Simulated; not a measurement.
**CH4BFO2 (SMILES COB(O)F) at SVWN5/def2-SVP**

What is the energy change on altering one bond length of CH4BFO2 at SVWN5/def2-SVP? 

Program for the calculation: unnamed code.

128 further runs of the same task are left out: 128 set aside as unsound or not needed.

## (1) The system as given

The species is CH4BFO2 (9 atoms), meant as a singlet with charge 0. As SMILES, `COB(O)F`. The coordinates come from a PBE0-D4/def2-TZVP relaxation. This is one conformer, not always the lowest.

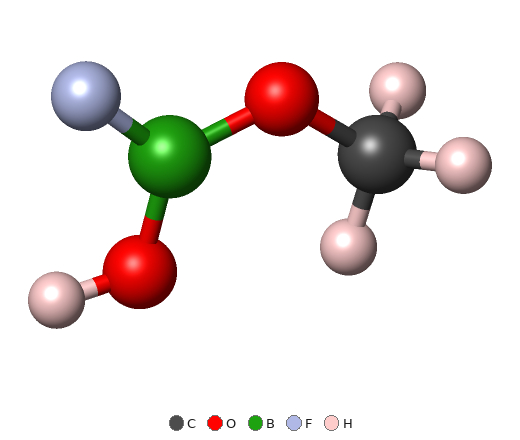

Viewed from a chosen angle; carbon dark grey, oxygen red, boron green, fluorine light blue, hydrogen pink.

## (2) A single-point energy at SVWN5/def2-SVP

in.yaml

```yaml
crystal:
  periodic: [false, false, false]
  atoms:
    - {symbol: C, position_ang: [-0.649300, 0.491300, -1.085900]}
    - {symbol: O, position_ang: [-0.487000, 0.689600, 0.304600]}
    - {symbol: B, position_ang: [0.320400, -0.085100, 1.049500]}
    - {symbol: O, position_ang: [1.040400, -1.114300, 0.524700]}
    - {symbol: F, position_ang: [0.401500, 0.187700, 2.355300]}
    - {symbol: H, position_ang: [-1.701500, 0.285200, -1.291400]}
    - {symbol: H, position_ang: [-0.040700, -0.337700, -1.451200]}
    - {symbol: H, position_ang: [-0.363100, 1.407000, -1.606600]}
    - {symbol: H, position_ang: [1.567700, -1.570100, 1.184000]}
basis:
  gaussian:
    orbitals: def2-SVP
accuracy: high
output:
  orbitals: {seedname: orbitals}
hamiltonian:
  xc: {name: SVWN5}
```

Started as:

```
$ dft run in.yaml --threads 1 --pin off --max-ram 3480MiB --events-out events.jsonl --progress --plain --runs-dir runs
```

The log of the run:

```text
Warning: RAYON_NUM_THREADS=1 ignored (pool sized by the plan → 1); use --threads N
Functional definition: SVWN5
  name "SVWN5"
  exchange = slater_x
  correlation = vwn5_c
2107 factors; integrals over basis functions are off by at most 7.3e-9 eV
mean field evaluation 1: about -8514.2535 eV, gradient 6.9e1 eV
mean field evaluation 2: about -8497.1599 eV, gradient 1.2e2 eV
mean field evaluation 4: about -8523.2370 eV, gradient 6.1e0 eV
mean field evaluation 8: about -8523.2944 eV, gradient 5.8e-1 eV
mean field evaluation 16: about -8523.2951 eV, gradient 6.3e-6 eV
mean field -8523.29506776 eV, -313.2253164431 hartree, gradient 1.5e-8 eV, S^2 0.000000; 0 other end points of the search recorded, 0 dependent functions left out
reference -8523.29507093 eV, -313.2253165596 hartree; 20, 20 occupied and 70, 70 virtual orbitals, 2107 factors
Total energy: -8523.29507093 eV, -313.2253165596 hartree
```

It took 3.9 s on 1 thread of Arm Neoverse V1, shared host; peak memory 0.23 GiB.

## (3) The distorted shape at the same level

input.yaml

```yaml
crystal:
  periodic: [false, false, false]
  atoms:
    - {symbol: C, position_ang: [-0.714179, 0.273064, -2.130522]}
    - {symbol: O, position_ang: [-0.551879, 0.471364, -0.740022]}
    - {symbol: B, position_ang: [0.255521, -0.303336, 0.004878]}
    - {symbol: O, position_ang: [0.975521, -1.332536, -0.519922]}
    - {symbol: F, position_ang: [0.401500, 0.187700, 2.355300]}
    - {symbol: H, position_ang: [-1.766379, 0.066964, -2.336022]}
    - {symbol: H, position_ang: [-0.105579, -0.555936, -2.495822]}
    - {symbol: H, position_ang: [-0.427979, 1.188764, -2.651222]}
    - {symbol: H, position_ang: [1.502821, -1.788336, 0.139378]}
basis:
  gaussian:
    orbitals: def2-SVP
hamiltonian:
  xc: {name: SVWN5}
accuracy: high
output: {orbitals: {seedname: orbitals}}
```

Started as:

```
$ dft run input.yaml --threads 1 --pin off --max-ram 3480MiB --events-out events.jsonl --progress --plain --runs-dir runs
```

The log of the run:

```text
Warning: RAYON_NUM_THREADS=1 ignored (pool sized by the plan → 1); use --threads N
Functional definition: SVWN5
  name "SVWN5"
  exchange = slater_x
  correlation = vwn5_c
2062 factors; integrals over basis functions are off by at most 7.2e-9 eV
mean field evaluation 1: about -8506.6174 eV, gradient 7.7e1 eV
mean field evaluation 2: about -8237.7733 eV, gradient 2.4e2 eV
mean field evaluation 4: about -8517.3735 eV, gradient 1.7e1 eV
mean field evaluation 8: about -8518.2093 eV, gradient 3.2e0 eV
mean field evaluation 16: about -8518.2331 eV, gradient 9.6e-4 eV
mean field -8518.23310180 eV, -313.0392926252 hartree, gradient 9.4e-8 eV, S^2 0.000000; 0 other end points of the search recorded, 0 dependent functions left out
reference -8518.23310478 eV, -313.0392927349 hartree; 20, 20 occupied and 70, 70 virtual orbitals, 2062 factors
Total energy: -8518.23310478 eV, -313.0392927349 hartree
```

Wall time 3.9 s (1 thread of Arm Neoverse V1, shared host); peak memory 0.22 GiB.

## (4) Outcome

At SVWN5/def2-SVP:

| quantity | value |
| --- | --- |
| first shape: total energy | -313.22532 Eh |
| first shape: HOMO energy | -7.05 eV |
| first shape: LUMO energy | 0.50 eV |
| first shape: HOMO–LUMO gap | 7.55 eV |
| distorted shape: total energy | -313.03929 Eh |
| distorted shape: HOMO energy | -5.63 eV |
| distorted shape: LUMO energy | -3.47 eV |
| distorted shape: HOMO–LUMO gap | 2.16 eV |
| energy change with the B3–F5 bond stretched from 1.336 to 2.406 Å | 5.062 eV |

In words: With the B3–F5 bond stretched from 1.336 to 2.406 Å the energy rises by 5.06 eV (488 kJ/mol). The first shape isn't relaxed at this level, so the change isn't measured from a minimum.
